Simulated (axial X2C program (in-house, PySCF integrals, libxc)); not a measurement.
## Run report: AtCl⁻, relativistic diatomic calculation

System: AtCl⁻, single determinant with Ω = 1/2.
Method: PBE0, two-component X2C with atomic mean-field Coulomb and Gaunt terms, At dyall-acv3z, Cl dyall-av3z (cores contracted) (axial X2C program (in-house, PySCF integrals, libxc)).

## The input
```
{"zs": [85, 17], "q": -1, "bas": ["dyall-acv3z", "dyall-av3z"], "levels": ["PBE0", "HF", "PW91"], "cc": true, "r0": 2.46, "thr": -1.0, "nmax": 90, "npts": 10, "nst": 2, "ntry": 6}
```

The line is the task of a batch: nuclear charges, charge, bases, the levels to run, a first guess of the distance and further settings. This report covers PBE0 with spin-orbit coupling. The log is that of the reference distance 3.036 Å, started from orbitals converged before.

The run was one of a batch that the task file lists, launched with:
```bash
python <driver script> task.json out
```

## Log
```
two-component X2C + atomic mean field  PBE0
basis functions 226  fitting functions 1215  grid points 5089
iter        total energy     max residual
   1     -23346.242502383     6.58e-06
   2     -23346.242502388     4.14e-06
   3     -23346.242502390     3.11e-06
converged
one-electron -32367.77100411  Coulomb 9242.27783522  exact exchange -110.65842772  xc functional -338.90929704  nuclear repulsion 251.86464749  atomic mean-field constant -23.04625623
```

## The points of the curve

| R (Å) | E (hartree) | dipole (D; origin at the first atom, positive when the second is positive) | highest filled (eV) | lowest empty (eV) |
| --- | --- | --- | --- | --- |
| 2.763 | −23346.238471 | −6.77 | −0.64 | 1.69 |
| 2.854 | −23346.241013 | −7.36 | −0.87 | 1.46 |
| 2.945 | −23346.242231 | −7.91 | −1.08 | 1.25 |
| 3.036 | −23346.242502 | −8.45 | −1.28 | 1.05 |
| 3.142 | −23346.241984 | −9.05 | −1.48 | 0.83 |
| 3.248 | −23346.240895 | −9.63 | −1.66 | 0.64 |

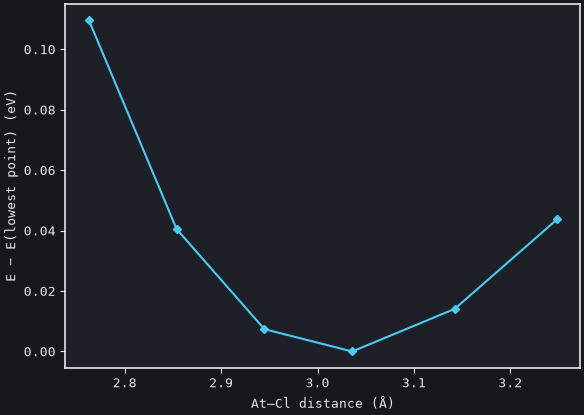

Figure 1. Energy at 6 bond lengths, for one set of occupations held fixed; the line joins the points. A polynomial of degree 4 through 6 points gives rₑ = 3.022 Å, ωₑ = 144.5 cm⁻¹, ωₑxₑ = 1.0 cm⁻¹ and Bₑ = 0.06159 cm⁻¹. The minimum lies 0.86 eV below At + Cl⁻, each computed as one determinant at the same level.

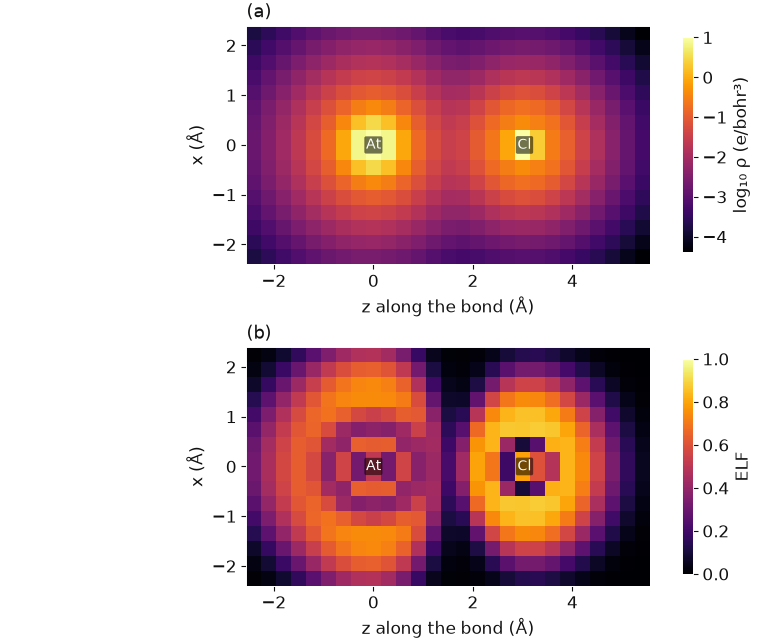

Figure 2. (a) electron density on a logarithmic scale; (b) electron localisation function, in a plane that holds the axis, at 3.04 Å, on points 0.3 Å apart (one half computed, the other mirrored); the structure near the nuclei is finer than these points.

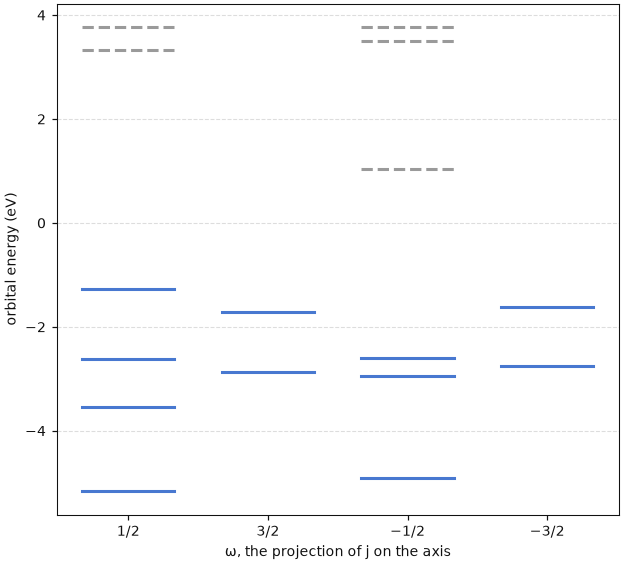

Figure 3. Orbital energies near the frontier at 3.04 Å, filled (solid) and empty (dashed). The highest filled spinor (1/2; 66 % At p, 24 % Cl p) lies at −1.28 eV, the lowest empty one (−1/2; 65 % At p, 23 % Cl p) at 1.05 eV.

## Summary

```tsv
quantity	value
outcome	converged
bond length rₑ	3.022 Å
ωₑ	144.5 cm⁻¹
energy at the minimum	−23346.24251 hartree
depth below the fragments	0.86 eV
hardware	1 thread of Arm Neoverse V2, 24 GiB of memory available, shared host
wall time	7.5 s
```

## Notes

To bear in mind: 6 of the 10 points asked for were kept.
